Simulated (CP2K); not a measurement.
# GeN2H4 (SMILES [NH2][Ge][NH2]): PM3

What is the vertical ionisation energy of GeN2H4 at PM3? 

The calculation is run with CP2K 2026.2.

6 further runs of the same task are left out: 6 that didn't finish.

## (1) Starting point

GeN2H4: 7 atoms, total charge 0, spin state singlet. As SMILES, `[NH2][Ge][NH2]`. The shape is that of a PBE0-D4/def2-TZVP optimisation. This is one conformer, not always the lowest.

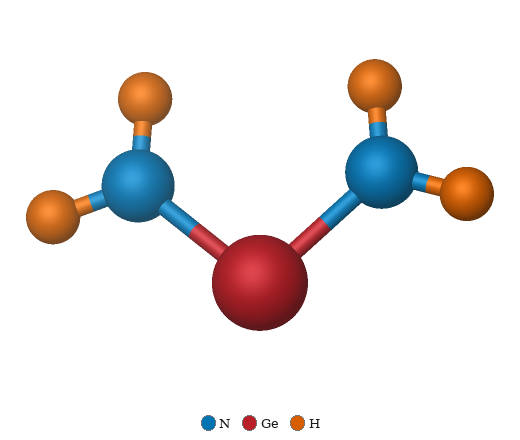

The structure, seen from a chosen angle (nitrogen blue, germanium red, hydrogen orange).

## (2) A single-point energy at PM3

File molecule.xyz:

```xyz
7

N     -1.179700     0.092100    -0.683900
Ge    -0.069700    -1.237600    -0.102500
N      1.194700    -0.165000     0.665000
H     -2.029900    -0.124000    -1.176400
H     -1.047800     1.084700    -0.566600
H      1.191600     0.842500     0.702200
H      2.002000    -0.560700     1.116500
```

File gas.inp:

```
&FORCE_EVAL
 METHOD QS
 &DFT
  CHARGE 0
  MULTIPLICITY 1
  &QS
   METHOD PM3
   EPS_DEFAULT 1.0E-10
   &SE
    &COULOMB
     CUTOFF [angstrom] 50
     RC_RANGE [angstrom] 0
    &END COULOMB
    &EXCHANGE
     CUTOFF [angstrom] 50
     RC_RANGE [angstrom] 0
    &END EXCHANGE
   &END SE
  &END QS
  &POISSON
   PERIODIC NONE
   POISSON_SOLVER ANALYTIC
  &END POISSON
  &SCF
   SCF_GUESS ATOMIC
   EPS_SCF 1.0E-06
   MAX_SCF 150
   ADDED_MOS 4
   &DIAGONALIZATION
    ALGORITHM STANDARD
   &END DIAGONALIZATION
   &MIXING
    METHOD DIRECT_P_MIXING
    ALPHA 0.4
   &END MIXING
  &END SCF
  &PRINT
   &MOMENTS
    PERIODIC F
    REFERENCE COM
    MAX_MOMENT 1
   &END MOMENTS
   &MO ON
    ENERGIES T
    OCCUPATION_NUMBERS T
    NDIGITS 6
    &EACH
     QS_SCF 0
    &END EACH
    ADD_LAST NUMERIC
   &END MO
   &HIRSHFELD OFF
   &END HIRSHFELD
  &END PRINT
 &END DFT
 &SUBSYS
  &CELL
   ABC [angstrom] 20 18.3 18.3
   PERIODIC NONE
  &END CELL
  &TOPOLOGY
   COORD_FILE_NAME molecule.xyz
   COORD_FILE_FORMAT XYZ
   &CENTER_COORDINATES
   &END CENTER_COORDINATES
  &END TOPOLOGY
 &END SUBSYS
&END FORCE_EVAL

&GLOBAL
 PROJECT gas
 RUN_TYPE ENERGY
 PRINT_LEVEL MEDIUM
&END GLOBAL
```

Started as:

```bash
$ OMP_NUM_THREADS=1 cp2k.psmp -i gas.inp -o gas.out
```

Output:

```text
CP2K| version string:                                       CP2K version 2026.2
[...]
 GLOBAL| Method name                                                        CP2K
[...]
 GLOBAL| Run type                                                         ENERGY
[...]
                             - Atoms:                                          7
[...]
                             - Spherical basis functions:                     16
[...]
 Number of electrons:                                                         18
[...]
     1 P_Mix/Diag. 0.40E+00    0.0     0.82037252       -13.4131174432 -1.34E+01
[...]
    22 DIIS/Diag.  0.33E-06    0.0     0.00000021       -17.4254758297 -1.59E-12
  *** SCF run converged in    22 steps ***
  Core-core repulsion energy [eV]:                            746.35227173068506
  Core Hamiltonian energy [eV]:                              -749.04413457863495
  Two-electron integral energy [eV]:                         -942.95889767317885
  Electronic energy [eV]:                                   -1220.52358341522449
  Total energy [eV]:                                         -474.17131168453932
  Atomic reference energy [eV]:                               474.25523492384610
  Heat of formation [kcal/mol]:                                 1.93531602757754
[...]
 SE_DIPOLE| Moment [Debye]         -0.06918617      -1.14321131      -0.09601250
 SE_DIPOLE| Derivative [a.u.]       0.00000000       0.00000000       0.00000000
 ENERGY| Total FORCE_EVAL ( QS ) energy [hartree]            -17.425475829679009
[...]
```

It took 2.6 s on 1 thread of AMD EPYC (Zen 3), shared host; peak memory 0.25 GiB.

## (3) The doublet cation, same level

molecule.xyz is that of step 2.

File gas.inp:

```
&global
  project gas
  run_type ENERGY
  print_level MEDIUM
&end

&force_eval
  method QS
  &dft
    charge 1
    multiplicity 2
    uks T
    &qs
      method PM3
      eps_default 1.0E-10
      &se
        &coulomb
          cutoff [angstrom] 50
          rc_range [angstrom] 0
        &end
        &exchange
          cutoff [angstrom] 50
          rc_range [angstrom] 0
        &end
      &end
    &end
    &poisson
      periodic NONE
      poisson_solver ANALYTIC
    &end
    &scf
      scf_guess ATOMIC
      eps_scf 1.0E-06
      max_scf 150
      added_mos 4
      &diagonalization
        algorithm STANDARD
      &end
      &mixing
        method DIRECT_P_MIXING
        alpha 0.4
      &end
    &end
    &print
      &moments
        periodic F
        reference COM
        max_moment 1
      &end
      &mo ON
        energies T
        occupation_numbers T
        ndigits 6
        &each
          qs_scf 0
        &end
        add_last NUMERIC
      &end
      &hirshfeld OFF
      &end
    &end
  &end
  &subsys
    &cell
      abc 20 18.3 18.3
      periodic NONE
    &end
    &topology
      coord_file_name molecule.xyz
      coord_file_format XYZ
      &center_coordinates
      &end
    &end
  &end
&end
```

Started as:

```bash
$ OMP_NUM_THREADS=1 cp2k.psmp -i gas.inp -o gas.out
```

Output:

```text
CP2K| version string:                                       CP2K version 2026.2
[...]
 GLOBAL| Method name                                                        CP2K
[...]
 GLOBAL| Run type                                                         ENERGY
[...]
                             - Atoms:                                          7
[...]
                             - Spherical basis functions:                     16
[...]
 Number of electrons:                                                          9
[...]
     1 P_Mix/Diag. 0.40E+00    0.0     0.41172939       -13.0375629819 -1.30E+01
[...]
    21 DIIS/Diag.  0.12E-06    0.0     0.00000040       -17.1287870647  4.33E-13
  *** SCF run converged in    21 steps ***
  Core-core repulsion energy [eV]:                            746.35227173068506
  Core Hamiltonian energy [eV]:                              -711.15724912670805
  Two-electron integral energy [eV]:                        -1002.58604483843408
  Electronic energy [eV]:                                   -1212.45027154592503
  Total energy [eV]:                                         -466.09799981524003
  Atomic reference energy [eV]:                               474.25523492384610
  Heat of formation [kcal/mol]:                               188.11032530200299
[...]
 SE_DIPOLE| Moment [Debye]         -0.08298464      -1.33644005      -0.10869653
 SE_DIPOLE| Derivative [a.u.]       0.00000000       0.00000000       0.00000000
 ENERGY| Total FORCE_EVAL ( QS ) energy [hartree]            -17.128787064717351
[...]
```

Wall time 2.4 s (1 thread of AMD EPYC (Zen 3), shared host); peak memory 0.25 GiB.

## (4) What came out

At PM3:

```
                                          quantity           value
                      singlet GeN2H4: total energy    -17.42548 Eh
                     singlet GeN2H4: dipole moment          1.15 D
                       singlet GeN2H4: HOMO energy        -8.65 eV
                       singlet GeN2H4: LUMO energy         0.27 eV
                     singlet GeN2H4: HOMO–LUMO gap         8.91 eV
                 singlet GeN2H4: heat of formation    1.9 kcal/mol
                      doublet cation: total energy    -17.12879 Eh
doublet cation: HOMO energy (highest over α and β)       -13.99 eV
 doublet cation: LUMO energy (lowest over α and β)        -7.08 eV
                 doublet cation: heat of formation  188.1 kcal/mol
vertical ionisation energy (to the doublet cation)        8.073 eV
```

**Reading.** The vertical ionisation energy comes to 8.07 eV (779 kJ/mol).
